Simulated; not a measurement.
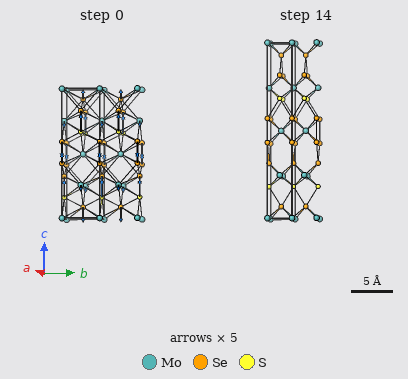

The structure of crystalline Mo$_{2}$Se$_{3}$S (built on the Er2CuSi3-44 type type) before (left) and after (right) a relaxation, at one scale. The blue arrows give the displacements (the part carried along by the change of the cell is left out), 5 times their true length.

A ball-and-stick model of the conventional cell (2 times the calculation's cell), repeated 1 × 2 × 1 with one cell outlined, seen from a free direction. Lengths and directions refer to the drawn axes.

Level of theory: DFT, PBEsol, plane waves, PAW. Set-up: plane-wave cutoff 420 eV; k-point mesh 6 × 6 × 6; occupations fermi dirac; smearing width 0.03 eV; no spin polarisation; cell and atoms relaxed; force threshold 0.01 eV/Å; at most 120 steps.

Describe what moved and what it gained.

The run was cut off at its time limit before the relaxation converged, so the last structure is only a point on the way. After 14 geometry steps the energy has fallen by 15.689 eV per cell of the calculation. The largest force component goes from 0.65 to 0.49 eV/Å. Pressure: −13.50 GPa at the start and −0.12 GPa at the end. The S atom moves most relative to the cell: 0.44 Å along +c. Largest moves by element: S 0.44 Å, Se 0.39 Å, Mo 0.17 Å. Cell: a 4.542 → 3.084 Å (−32.1 %), b 4.675 → 3.044 Å (−34.9 %), c 15.926 → 21.579 Å (+35.5 %). Volume −40.1 %. Some distances before and after: Se–Se 4.675 → 3.044 Å, Mo–Mo 4.675 → 3.044 Å, Se–Se 4.542 → 3.084 Å, Mo–S 3.562 → 2.547 Å. Bond angles that change, for instance: Se–Se–Se 113.3° → 63.3°, Se–Se–Se 123.3° → 148.3°. The space group stays Imm2 (No. 44).

Time and hardware: the PBEsol relaxation behind this (6 atoms in its input) was stopped at its time limit after 9.4 min of wall time on 2 threads of Intel Xeon at 2.5 GHz (Skylake/Cascade Lake), with a peak memory of 0.65 GiB. Launch command: `dft run input.yaml --threads 2 --pin off --max-ram 2211MiB --backend cpu --events-out ev --progress --plain --runs-dir out`. The host was shared, so the time is rough. The program was a development build.
